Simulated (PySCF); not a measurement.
CsF

| atom | x (Å) | y (Å) | z (Å) |
| --- | --- | --- | --- |
| Cs | 0.0000 | 0.0000 | -0.2987 |
| F | 0.0000 | 0.0000 | 2.0893 |

Core potentials replace the inner electrons of Cs.

These are results of PBE0/def2-TZVP, non-relativistic Hamiltonian with scalar-relativistic core potentials where named, at a bond length of 2.388 Å in PySCF 2.14.0, not measurements.

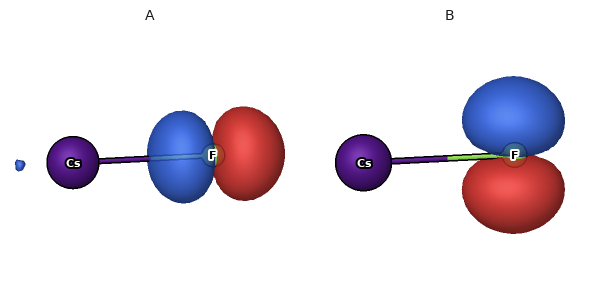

Figure 1. Two frontier orbitals, each drawn at the value that holds 80 % of its norm (red and blue are the two phases), in no order; of a degenerate pair one member is drawn.

> Label each orbital by symmetry, say whether it is occupied, and order them by energy.

Orbital B: π, occupied, −6.58 eV; mainly on F (95 %).
Orbital A: σ, occupied, −6.37 eV; mainly on F (90 %).

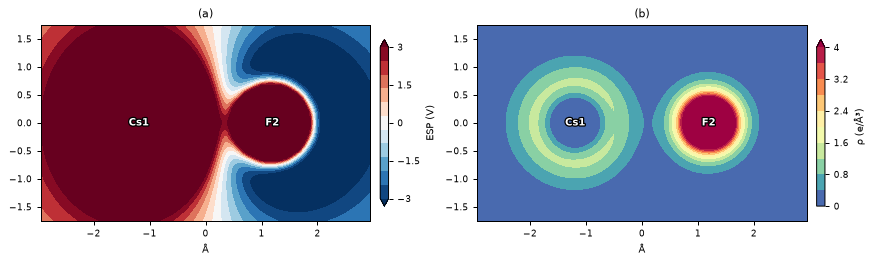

Figure 2. (a) electrostatic potential; (b) electron density on a plane that holds the molecular axis.

> What does the map show?

Atoms in the plane: Cs and F. Cs–F (2.39 Å): ρ is about 0.42 e/Å³ halfway, with its minimum of 0.38 e/Å³ about 1.3 Å from Cs. In this plane, outside the dense part of the molecule, the potential is most negative (−4.8 V) near F2.

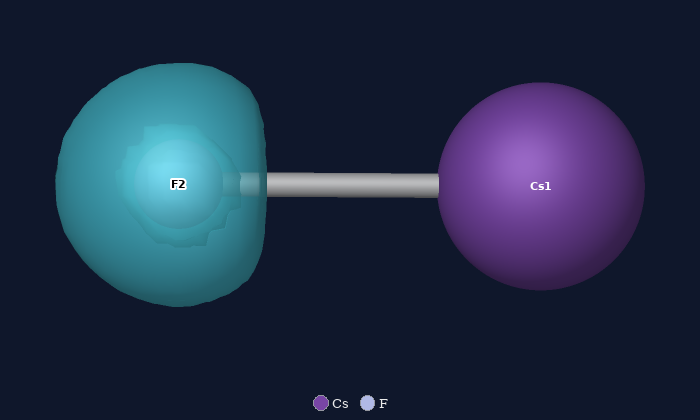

Figure 3. Isosurface of the ELF at 0.75 (cyan), seen from one side. Core shells and regions of very low density are left out.

> What do the ELF domains correspond to?

At this value the surface marks out one region wrapped around F (its valence shell). Profiles from the grid: Cs–F (2.39 Å): the ELF is about 0.25 at the midpoint: a closed-shell, largely ionic contact.

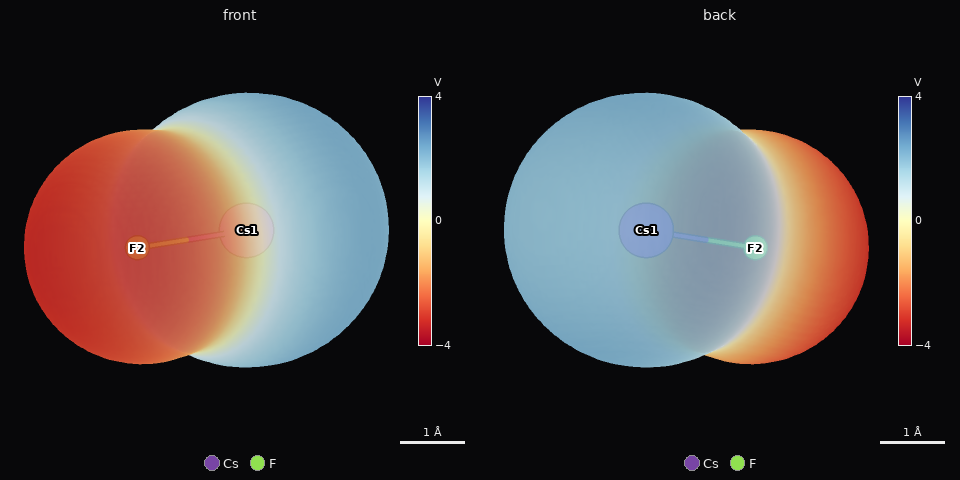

Figure 4. The molecular electrostatic potential painted on the density surface at 0.001 e/bohr³, seen from the front and from behind; red is negative and blue positive.

> Describe the electrostatic potential map.

The most negative region (about −3.3 V) lies over F2, the most positive (about +2.2 V) over Cs1.
